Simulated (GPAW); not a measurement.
**Property calculation, with input and output: SbN₂H₅**

System: SbN₂H₅.
Method: PBE/real-space grid, RKS, scalar-relativistic datasets (GPAW 26.7.0).

The geometry comes from this level: GFN2-xTB.

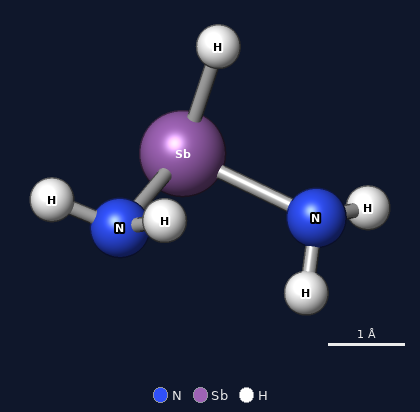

*The structure as given in the input (ball-and-stick view, seen at a tilt). Sticks mark near contacts.*

The input (calc.py):
```python
import numpy as np
from ase.io import read
from ase.units import Debye
from gpaw import GPAW

# Geometry
atoms = read("run.xyz")
atoms.center(vacuum=4.5)

# Calculator
gpaw_calc = GPAW(mode="fd", xc="PBE", maxiter=150, h=0.18, txt="-")
atoms.calc = gpaw_calc

energy = atoms.get_potential_energy()
print(f"Energy = {energy:.5f} eV")
forces = atoms.get_forces()
print("Forces (eV/Ang)")
for symbol, f in zip(atoms.symbols, forces):
    print(f'{symbol:2} {f[0]:9.4f} {f[1]:9.4f} {f[2]:9.4f}')
dipole = atoms.get_dipole_moment() / Debye
print(f"Dipole = {np.linalg.norm(dipole):.3f} D")
homo, lumo = gpaw_calc.get_homo_lumo()
print(f"HOMO: {homo:.3f} eV")
print(f"LUMO                    {lumo:.3f} eV")
print(f"Gap = {lumo - homo:.3f} eV")
```

File run.xyz:
```
8

N     -0.842920     0.647100    -0.969140
Sb    -0.176800     0.653220     0.950620
N      0.493200    -1.233800     0.671570
H     -1.408040    -0.182520    -1.111940
H     -1.449650     1.436620    -1.157070
H      1.250880     1.483060     0.432970
H      1.142450    -1.518280     1.393210
H      0.990880    -1.285410    -0.210210
```

Run as:
```bash
python calc.py > calc.log
```

Output:
```
__  _  _
 | _ |_)|_||  |
 |__||  | ||/\| - 26.7.0

units:  Angstrom and eV
cores:  1
OpenMP: False

Versions:
  Python: 3.12.14
  ASE:    3.29.0
  Numpy:  2.5.5
  Scipy:  1.18.1
  Libxc:  7.0.0

        _gpaw.cpython-312-x86_64-linux-gnu.so

Input parameters:
  mode=FD(),
  h=0.18,
  maxiter=150,
  xc=XC(name='PBE')

Diagonalizing LCAO Hamiltonian
Converting LCAO to fd mode
        .----------------------------.
       /|                            |
      / |                            |
     /  |                            |
    /   |                            |
   /    |                            |
  /     |                            |
 *      |                            |
 |      |                            |
 |      |          Sb  H             |
 |      |            H               |
 |      |        HN N                |
 |      |       H    H               |
 |      |                            |
 |      .----------------------------.
 |     /                            /
 |    /                            /
 |   /                            /
 |  /                            /
 | /                            /
 |/                            /
 *----------------------------*

Atoms  # Å, Bohr magnetons
|   | symbol |        x |        y |        z |    initial magnetic moments |
|---|--------|----------|----------|----------|-----------------------------|
| 0 |      N | 5.106730 | 6.665380 | 4.687930 | ( 0.0000,  0.0000,  0.0000) |
| 1 |     Sb | 5.772850 | 6.671500 | 6.607690 | ( 0.0000,  0.0000,  0.0000) |
| 2 |      N | 6.442850 | 4.784480 | 6.328640 | ( 0.0000,  0.0000,  0.0000) |
| 3 |      H | 4.541610 | 5.835760 | 4.545130 | ( 0.0000,  0.0000,  0.0000) |
| 4 |      H | 4.500000 | 7.454900 | 4.500000 | ( 0.0000,  0.0000,  0.0000) |
| 5 |      H | 7.200530 | 7.501340 | 6.090040 | ( 0.0000,  0.0000,  0.0000) |
| 6 |      H | 7.092100 | 4.500000 | 7.050280 | ( 0.0000,  0.0000,  0.0000) |
| 7 |      H | 6.940530 | 4.732870 | 5.446860 | ( 0.0000,  0.0000,  0.0000) |

Unit cell  # Å
| periodic |         x |         y |         z |   lengths |    angles |
|----------|-----------|-----------|-----------|-----------|-----------|
|       no | 11.700530 |  0.000000 |  0.000000 | 11.700530 | 90.000000 |
|       no |  0.000000 | 12.001340 |  0.000000 | 12.001340 | 90.000000 |
|       no |  0.000000 |  0.000000 | 11.550280 | 11.550280 | 90.000000 |

Number of symmetries: 1
Symmetry operations  # r_c * U_cc + t_c -> r_c
|   | kind |            matrix            |
|---|------|------------------------------|
| 0 |  E   |  1, 0, 0,  0, 1, 0,  0, 0, 1 |

BZ-sampling:
  Number of BZ points: 1
  Number of IBZ points: 1

  Monkhorst-Pack size: [1, 1, 1]
  Monkhorst-Pack shift: [0, 0, 0]

K-points  # in reciprocal-cell coordinates
|   |                                coordinates |     weight |
|---|--------------------------------------------|------------|
| 0 | (  0.00000000,   0.00000000,   0.00000000) | 1.00000000 |

Uniform wave function grid shape: (np.int64(63), np.int64(67), np.int64(63))
Spin-components: 1 (collinear spins)
Bands:           22
Projectors:      31
Spin-degeneracy: 2
Datatype:        float64

  Storage: CPU
  Wave functions: 46_802_448 bytes (46_802_448 per core)

Parallelization:
  kpt:    1
  domain: 1
  band:   1

Density:
  Valence electrons: 30.0
  Components: 1
  Grid points: [64 68 64]
  Charge: 0.0  # |e|

Potential:
  Grid points: [64 68 64]

species:
  N:
    name:    Nitrogen
    Z:       7.0
    valence: 5
    core:    2
    charge:  0.0  # [|e|]
    file:    N.PBE.gz
    compensation charges:
      type: gauss
      rc: 0.18  # [Å]
      lmax: 2
    cutoffs:
      filter: 1.11  # [Å]
      core: 0.96  # [Å]
    projectors
    | kind |    occ | energy [eV] | rcut [Å] |
    |------|--------|-------------|----------|
    |   2s |  2.000 |     -18.583 |    0.603 |
    |   2p |  3.000 |      -7.089 |    0.529 |
    |    s |        |       8.629 |    0.603 |
    |    p |        |      20.123 |    0.529 |
    |    d |        |       0.000 |    0.577 |

    Using partial waves for N as LCAO basis

  Sb:
    name:    Antimony
    Z:       51.0
    valence: 15
    core:    36
    charge:  0.0  # [|e|]
    file:    Sb.PBE.gz
    compensation charges:
      type: gauss
      rc: 0.36  # [Å]
      lmax: 2
    cutoffs:
      filter: 2.23  # [Å]
      core: 2.23  # [Å]
    projectors
    | kind |    occ | energy [eV] | rcut [Å] |
    |------|--------|-------------|----------|
    |   5s |  2.000 |     -12.815 |    1.154 |
    |   5p |  3.000 |      -4.830 |    1.233 |
    |   4d | 10.000 |     -33.514 |    1.196 |
    |    s |        |      14.396 |    1.154 |
    |    p |        |      22.381 |    1.233 |
    |    d |        |      -6.303 |    1.196 |

    Using partial waves for Sb as LCAO basis

  H:
    name:    Hydrogen
    Z:       1.0
    valence: 1
    core:    0
    charge:  0.0  # [|e|]
    file:    H.PBE.gz
    compensation charges:
      type: gauss
      rc: 0.15  # [Å]
      lmax: 2
    cutoffs:
      filter: 0.85  # [Å]
      core: 0.53  # [Å]
    projectors
    | kind |    occ | energy [eV] | rcut [Å] |
    |------|--------|-------------|----------|
    |   1s |  1.000 |      -6.494 |    0.476 |
    |    s |        |      20.717 |    0.476 |
    |    p |        |       0.000 |    0.476 |

    Using partial waves for H as LCAO basis

Reference energy: -179307.452068  # eV

eigensolver:
  PPCG
  Converge bands: occupied
  niter=2

density mixing:
  MSR1-Mixer
  Pratt-step length: 0.05
  Maximum mixing coefficient: 0.75
  Old densities: 10
  SVD Regularization: 0.005
  Good broyden scale: 1.0
  Trust region scale: 1.0
  Backstep threshold: 4.0
  History deletion threshold: 6.0
  Fourier metric: weight=20.0, sigma=0.015

occupation numbers:
  # Zero width

FastPoissonSolver using
    Stencil: 6*3+1=19 point O(h^6) finite-difference Laplacian
    FFT axes: []
    FST axes: [np.int64(0), np.int64(2), np.int64(1)]

xc functional:
  name: PBE with 2 nearest neighbor stencil
interpolation: tri-quintic # 5. degree polynomial

Initialization done in: 6.158 s

convergence criteria:
- Maximum [total energy] change in last 3 cyles: 0.0005 eV / valence electron
- Maximum integral of absolute [dens]ity change: 0.0001 electrons / valence electron
- Maximum integral of absolute [eigenst]ate change: 4e-08 eV^2 / valence electron
maximum number of iterations: 150

SCF iterations
|iter     |     time |      energy | eigst |  dens |
|---------|----------|-------------|-------|-------|
|iter:   1| 00:00:08 |  -44.091490 | +1.11 |       |
|iter:   2| 00:00:12 |  -42.708571 | -0.10 | -0.73 |
|iter:   3| 00:00:16 |  -38.421869 | +0.50 | -0.77 |
|iter:   4| 00:00:19 |  -38.324784 | -0.17 | -1.34 |
|iter:   5| 00:00:22 |  -38.305271 | -1.22 | -1.63 |
|iter:   6| 00:00:26 |  -38.305664 | -2.12 | -2.48 |
|iter:   7| 00:00:30 |  -38.305717c| -2.94 | -2.73 |
|iter:   8| 00:00:34 |  -38.305779c| -3.63 | -3.03 |
|iter:   9| 00:00:37 |  -38.305780c| -4.40 | -3.57 |
|iter:  10| 00:00:41 |  -38.305781c| -5.09 | -4.01c|
|iter:  11| 00:00:44 |  -38.305781c| -5.73 | -4.53c|
|iter:  12| 00:00:48 |  -38.305781c| -6.26 | -5.02c|
|iter:  13| 00:00:51 |  -38.305781c| -6.85 | -5.39c|
|iter:  14| 00:00:55 |  -38.305781c| -7.38 | -5.71c|
|iter:  15| 00:00:57 |  -38.305781c| -7.64c| -6.22c|

Converged in 15 steps
SCF loop duration: 50.947 s (3.396 s/step)
Energy contributions relative to reference atoms: (reference = -179307.452068)

Energy contributions:
  Kinetic:          41.001423
  Coulomb:         -44.825561
  Zero:              0.856333
  External:          0.000000
  Xc:              -35.337976
  Entropy:           0.000000
  Spinorbit:         0.000000
  ----------------------------
  Free energy:     -38.305781
  Extrapolated:    -38.305781

dipole moment: (-0.052654, 0.062921, 0.110023)  # |e|*Ang

Fermi level: -3.487
Eigenvalues  # (at kpt = [0.000, 0.000, 0.000])
| band index |      eig [eV] | occ [0-2] |
|------------|---------------|-----------|
|          0 |       -33.202 |     2.000 |
|        ... |               |           |
|          7 |       -13.669 |     2.000 |
|          8 |       -11.831 |     2.000 |
|          9 |       -11.399 |     2.000 |
|         10 |        -9.162 |     2.000 |
|         11 |        -8.558 |     2.000 |
|         12 |        -7.391 |     2.000 |
|         13 |        -6.090 |     2.000 |
|         14 |        -5.394 |     2.000 |
|         15 |        -1.581 |     0.000 |
|         16 |        -1.070 |     0.000 |
|         17 |        -0.057 |     0.000 |
|         18 |         0.058 |     0.000 |
|         19 |         0.586 |     0.000 |
|         20 |         0.898 |     0.000 |
|         21 |         0.947 |     0.000 |

Gap: 3.813 eV
Transition (v -> c):
  (s=0, k=0, n=14, [0.00, 0.00, 0.00]) -> (s=0, k=0, n=15, [0.00, 0.00, 0.00])
No difference between direct/indirect transitions
vacuum-level: 0.000  # V
Energy = -38.30578 eV

Forces  # eV/Ang
|        x |        y |        z |
|----------|----------|----------|
|  0.11204 |  0.01322 | -0.47191 |  # N    0
| -0.01530 |  0.41691 |  0.61152 |  # Sb   1
| -0.28957 | -0.38011 | -0.10443 |  # N    2
| -0.29530 | -0.35271 | -0.02580 |  # H    3
| -0.21420 |  0.32547 | -0.12756 |  # H    4
|  0.20291 |  0.25618 |  0.04098 |  # H    5
|  0.18688 | -0.21783 |  0.36770 |  # H    6
|  0.23212 | -0.02519 | -0.34665 |  # H    7

Force computation time: 0.165  # s
Forces (eV/Ang)
N     0.1120    0.0132   -0.4719
Sb   -0.0153    0.4169    0.6115
N    -0.2896   -0.3801   -0.1044
H    -0.2953   -0.3527   -0.0258
H    -0.2142    0.3255   -0.1276
H     0.2029    0.2562    0.0410
H     0.1869   -0.2178    0.3677
H     0.2321   -0.0252   -0.3467
Dipole = 0.659 D
HOMO: -5.394 eV
LUMO                    -1.581 eV
Gap = 3.813 eV
```

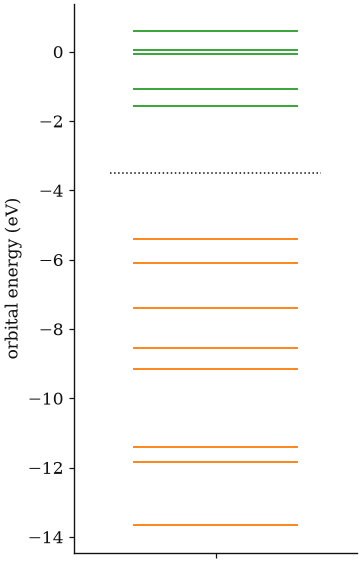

*Orbital energies near the frontier; the dotted line parts filled from empty levels, and levels within 0.02 eV of each other stand side by side.*

Highest filled −5.39 eV, lowest empty −1.58 eV, 3.81 eV apart.

Results in brief:

| quantity | value |
| --- | --- |
| outcome | converged |
| energy relative to the program's reference atoms | −38.3058 eV |
| largest force | 0.740 eV/Å |
| HOMO | −5.39 eV |
| LUMO | −1.58 eV |
| dipole moment | 0.66 D |
| hardware | 1 thread of Intel Xeon @ 2.50GHz (Skylake/Cascade Lake), 176 GiB of memory available, shared host |
| wall time | 58 s |
| peak memory | 0.79 GiB |
